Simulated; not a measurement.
# STM images of two layers of Ga₂S₂

Constant-current images of two layers of Ga₂S₂, simulated with PBE-D4, 18 × 18 k-points in the plane, at a sample bias of −1.5 V and +1.5 V. Heights count from the topmost atom.

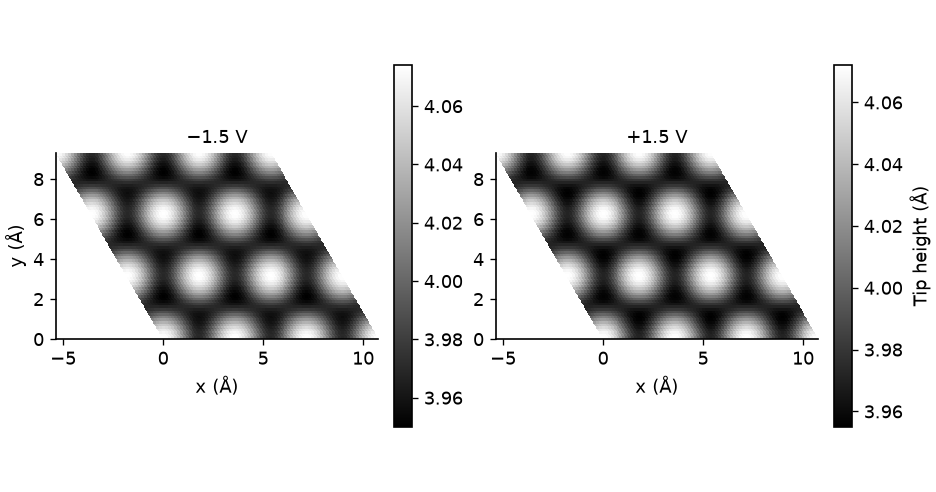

At −1.5 V, where electrons tunnel out of filled states of the sample, the tip stands highest over an S atom of the outermost layer, and its height varies by 0.12 Å. At +1.5 V, where electrons tunnel into empty states of the sample, the tip stands highest over an S atom of the outermost layer, and its height varies by 0.12 Å. Both polarities show the maximum at the same kind of site. The images rest on the density of states at the tip's centre (Tersoff–Hamann), without a real tip's shape or forces. The sheet is a model: the run doesn't tell whether it can be made.

Run time: 21 s on 4 threads of Arm Neoverse V2, shared host (SCF and DOS, PBE-D4, GaS, 8 atoms, k-mesh 18×18×1, cutoff 420 eV).
